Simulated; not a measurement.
Run report: ScBe3, single-point calculation

The run: single-point calculation of ScBe3 (Pm-3n, 8 atoms in the cell). Method and program: DFT r2SCAN, scalar-relativistic, plane waves, PAW, no spin polarisation.

The structure was made by swapping elements on the sites of another compound; it need not be a known phase. It belongs to a series of runs on one base structure; here: A15 type (Pm-3n, No. 223); cell x1. Figures and captions count atoms from 1; the log counts them from 0 in places.

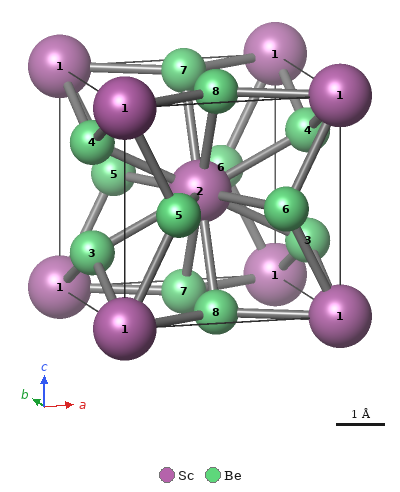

Figure 1. The structure (ball-and-stick view of the cell of the calculation, seen slightly off an axis; atoms are numbered from 1 in the order of the input).

**The input**
```yaml
crystal:
  lattice:
    - [4.6909208018, 0.0, 0.0]
    - [0.0, 4.6909208018, 0.0]
    - [0.0, 0.0, 4.6909208018]
  atoms:
    - { symbol: Sc, position: [0.0, 0.0, 0.0] }
    - { symbol: Sc, position: [0.5, 0.5, 0.5] }
    - { symbol: Be, position: [0.0, 0.5, 0.25] }
    - { symbol: Be, position: [0.0, 0.5, 0.75] }
    - { symbol: Be, position: [0.25, 0.0, 0.5] }
    - { symbol: Be, position: [0.75, 0.0, 0.5] }
    - { symbol: Be, position: [0.5, 0.75, 0.0] }
    - { symbol: Be, position: [0.5, 0.25, 0.0] }
basis:
  ecutwfc: 500
kpoints:
  mp_grid: { grid: [6, 6, 6] }
hamiltonian:
  xc: r2scan
scf:
  occupations: { method: gaussian, width: 0.1 }
output:
  forces: true
  stress: true
  eigenvalues: true
```

Run on 1 thread of Arm Neoverse V1, 112 GiB of memory available, shared host.

Launched with:
```bash
dft run input.yaml --threads 1 --pin off --max-ram 2560MiB --backend cpu --events-out ev --progress --plain --runs-dir out
```

**Log**
```
Engine: dft, aarch64-unknown-linux-gnu
Pseudopotentials: kind: paw
Pseudopotential: Sc, paw, valence charge 11, recommended cutoff 500 eV (meta_gga), Sc.paw
Pseudopotential: Be, paw, valence charge 2, recommended cutoff 500 eV (meta_gga), Be.paw
Functional definition: r2SCAN
  parameter k0 = 0.174
  parameter k1 = 0.065
  parameter a1 = 4.9479
  exchange = r2scan_x(k0 = k0, k1 = k1, a1 = a1)
  correlation = r2scan_c
Crystal: 8 atoms, lattice volume = 103.222 Å³
Basis set: ecut = 500 eV, 2601 PW (Γ), exchange–correlation on 144×144×144 points (64 copies of the dense FFT grid, shifted against one another)
Bands: 25, of which v1, the nominal top of the filled ones, is band 17 counted from 1 (16 counted from 0)
Symmetry: 48 space group operations
Space group: Pm-3n (ITA 223), of the structure as read, at distance tolerance 4.7e-5 Å
k-points: 20 of 216
Non-local potential: Sc, projectors of the file, l = 0: 3, l = 1: 2, l = 2: 3, l = 3: 1
Non-local potential: Be, projectors of the file, l = 0: 2, l = 1: 2, l = 2: 1
PAW form: soft (Blöchl's): semilocal exchange-correlation on the pseudo side does not see the compensation charge
PAW frozen core: Sc, regenerated for the run's functional (the file was generated under x = pbe(κ = 0.804, μ = 0.2195149727645171), c = pbe(β = 0.06672455060314922))
PAW frozen core: Be, regenerated for the run's functional (the file was generated under x = pbe(κ = 0.804, μ = 0.2195149727645171), c = pbe(β = 0.06672455060314922))
PAW one-centre angular grid: Sc, 590 points (default); XC on 160 Gauss nodes
PAW one-centre angular grid: Be, 302 points (default); XC on 255 of its mesh's 2635 points in the sphere
Initial density: superposition of atomic densities (neutral atoms: chi_scale 0, normalization atom), corrected by the library's trained network
Initial wavefunctions: pseudopotential atomic-orbital guess
Functional: x = r2scan, c = r2scan; τ floored in thin density (d = 2e-4 eV/Å³)
SCF iter   1: F=—  HF=-4836.699139 eV  |F-HF|=—  |Δ(HF+E_count)|=         —  Δρ=6.73e-3  dr2=5.47e-2  dr2_τ=9.60e-2  ethr=1.77e-3  ⟨swp⟩=6.7  Hψ=2539  notcnv=0
preconditioner: auto → Kerker (q_TF=auto, 2.267 Å⁻¹)  [metal: Δε(μ)=0.066 eV  Ē_g=4.955 eV  σ=0.100 eV  W_gap=0.34  n_scr=18 (ndim 8)  ℏωp=15.5 eV  f_vac=0.000  D(μ)=3.61/eV (n_scr^D=26)]
SCF iter   2: F=—  HF=-4836.774342 eV  |F-HF|=—  |Δ(HF+E_count)|=   7.52e-2  Δρ=4.57e-3  dr2=2.22e-2  dr2_τ=2.33e-4  ethr=1.61e-4  ⟨swp⟩=2.9  Hψ=1089  notcnv=0  defer=48
SCF iter   3: F=—  HF=-4836.770084 eV  |F-HF|=—  |Δ(HF+E_count)|=   4.26e-3  Δρ=5.50e-4  dr2=2.50e-4  dr2_τ=9.99e-5  ethr=6.54e-5  ⟨swp⟩=2.4  Hψ=632  notcnv=0  defer=48
SCF iter   4: F=—  HF=-4836.770272 eV  |F-HF|=—  |Δ(HF+E_count)|=   1.89e-4  Δρ=2.10e-4  dr2=1.61e-5  dr2_τ=4.35e-6  ethr=7.34e-7  ⟨swp⟩=2.0  Hψ=636  notcnv=0  defer=48
SCF iter   5: F=—  HF=-4836.770295 eV  |F-HF|=—  |Δ(HF+E_count)|=   2.27e-5  Δρ=4.55e-5  dr2=2.02e-6  dr2_τ=1.69e-7  ethr=4.73e-8  ⟨swp⟩=2.1  Hψ=647  notcnv=0  defer=48
SCF iter   6: F=—  HF=-4836.770295 eV  |F-HF|=—  |Δ(HF+E_count)|=   2.89e-7  Δρ=1.35e-5  dr2=1.61e-7  dr2_τ=2.79e-9  ethr=5.94e-9  ⟨swp⟩=2.2  Hψ=608  notcnv=0  defer=48
SCF iter   7: F=-4836.770295 eV  HF=-4836.770295 eV  |F-HF|=1.82e-9  |Δ(HF+E_count)|=   3.67e-8  Δρ=3.51e-6  dr2=1.63e-8  dr2_τ=2.68e-10  ethr=2.94e-10  ⟨swp⟩=7.1  Hψ=1759  notcnv=0
SCF 1 converged in 7 iterations: F = -4836.770295 eV  dr2 = 1.63e-8
  greatest PAW one-centre occupation: 0.998 electrons in one spin orbital (limit 2), on the Sc atom at site 0 (counted from 0), in its partial waves of l = 0
SCF converged after 7 iterations
Free energy (F): -4836.770295 eV
Harris-Foulkes:  -4836.770295 eV  (|F-HF|=1.82e-9)
Internal energy: -4836.752480 eV  (E = F + TS)
E sigma→0 (E₀):  -4836.761388 eV
Entropy (-TS):   -0.017816 eV (-2.227 meV/atom)
Fermi energy:    8.004245 eV
--- Per-component energies (eV) ---
  E_band       = -335.507318
  E_kinetic    = 633.061985
  E_local      = -1946.274360  (includes V_loc(G=0)·N_el)
  E_nonlocal   = 193.072222
  E_hartree    = 711.562798
  E_xc         = -308.256580
  E_vxc        = -409.465466  (∫ρ·V_xc dr)
  E_paw        = -2294.601450  (= ΣΔE_a)
  E_vpaw       = -252.717879  (= ΣTr[D̂ρ^β])
  E_aug_tail   = 0.000009  (compensation charges beyond the density's cutoff)
  E_vtau       = 23.694388  (kinetic-family band-sum trace: ∫τ·v_τ [+ j·A + Jᵃ·Aᵃ] dr)
  E_ewald      = -1824.767956
  E_core_change = -0.549146  (= ΣΔE_core)
  E_smearing   = -0.017816  (= −TS)
  E_closure    = -0.000000  (closes the sum)
  Σ components = -4836.770295   (vs F -4836.770295, Δ=0.00e0)
--- Forces (eV/Å), atoms counted from 1 ---
  atom   1  Sc     0.00000000     0.00000000     0.00000000
  atom   2  Sc     0.00000000    -0.00000000    -0.00000000
  atom   3  Be    -0.00000000    -0.00000000    -0.00000000
  atom   4  Be    -0.00000000    -0.00000000    -0.00000000
  atom   5  Be     0.00000000    -0.00000000     0.00000000
  atom   6  Be     0.00000000    -0.00000000     0.00000000
  atom   7  Be    -0.00000000    -0.00000000     0.00000000
  atom   8  Be     0.00000000     0.00000000    -0.00000000
  max |Σ_I F_I| component: 3.06e-17 eV/Å
--- Stress (GPa, compression-positive) ---
       -0.036239       0.000000       0.000000
        0.000000      -0.036239       0.000000
        0.000000       0.000000      -0.036239
  P = ⅓ Tr σ = -0.0362 GPa (-0.362 kbar)
--- Band table (eV; the first three rows and the last of 20) ---
  k-point 0: bands = ["-42.9396", "-42.9339", "-20.6939", "-20.6939", "-20.6939", "-20.6559", "-20.6559", "-20.6559", "-0.8964", "3.5114", "3.5114", "5.2230", "5.2230", "5.2230", "7.4239", "7.4812", "7.4812", "7.4812", "7.6047", "7.6047", "10.2392", "10.2392", "10.2392", "12.2314", "12.2314"]
  k-point 1: bands = ["-42.9392", "-42.9343", "-20.6929", "-20.6913", "-20.6913", "-20.6601", "-20.6584", "-20.6584", "-0.7085", "2.9644", "3.6544", "5.2099", "5.2525", "5.2525", "7.2792", "7.2959", "7.2959", "7.6239", "7.7601", "8.0939", "9.9948", "10.3814", "10.3814", "11.3786", "12.5667"]
  k-point 2: bands = ["-42.9381", "-42.9352", "-20.6892", "-20.6842", "-20.6842", "-20.6702", "-20.6652", "-20.6652", "-0.1576", "1.8286", "4.0647", "5.1856", "5.3251", "5.3251", "6.9518", "6.9518", "7.0981", "8.0360", "8.1700", "8.8592", "9.3849", "9.5720", "10.7852", "10.7852", "12.0540"]
  k-point 19: bands = ["-42.9364", "-42.9364", "-20.6807", "-20.6807", "-20.6807", "-20.6807", "-20.6807", "-20.6807", "3.2922", "3.2922", "3.2922", "3.2922", "3.2922", "3.2922", "4.9891", "4.9891", "9.2702", "9.2702", "9.2702", "9.2702", "10.5974", "10.5974", "10.5974", "10.5974", "10.5974"]
```

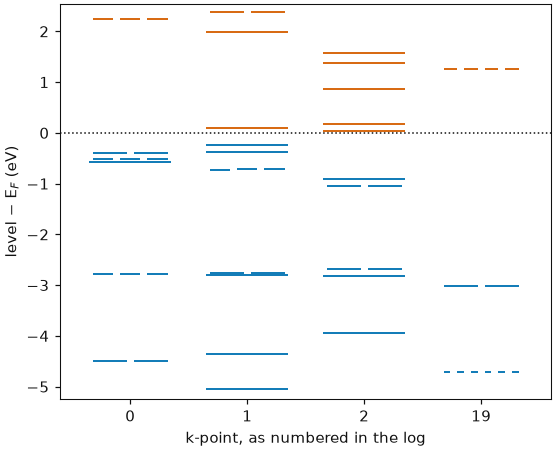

Figure 2. Kohn–Sham levels near the Fermi level (dotted) at the few k-points that the log prints; levels within 0.02 eV of each other stand side by side. The system is metallic on the full mesh.

**Summary**

```csv
quantity,value
outcome,converged
space group (tolerance 0.01 Å),Pm-3n (223)
electrons treated,34
free energy,−4836.7703 eV
Fermi energy,8.004 eV
gap on the k-point mesh,none (metallic)
pressure,−0.04 GPa
largest force (length of the vector),under 0.001 eV/Å
wall time,9.3 s
peak memory,0.56 GiB
```
